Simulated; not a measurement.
# Honeycomb GeS monolayer: how its atoms lie

Honeycomb GeS monolayer; a = 3.469 Å in the plane. The atoms were relaxed with PBE with D3(BJ) dispersion.

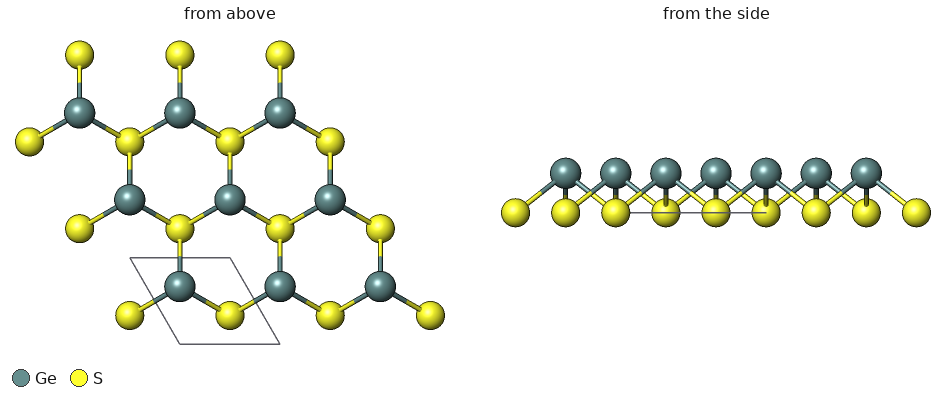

From bottom to top the planes hold S, Ge, and the layer measures 1.36 Å from the lowest to the highest nuclei. Around each Ge lie three S, 2.42 Å away.

The run (relaxation of atoms, PBE-D3(BJ), GeS, 2 atoms, charge +0.020848, k-mesh 18×18×1, cutoff 420 eV) took 5.3 s on 4 threads of Intel Xeon Platinum 8559C (Emerald Rapids), shared host.
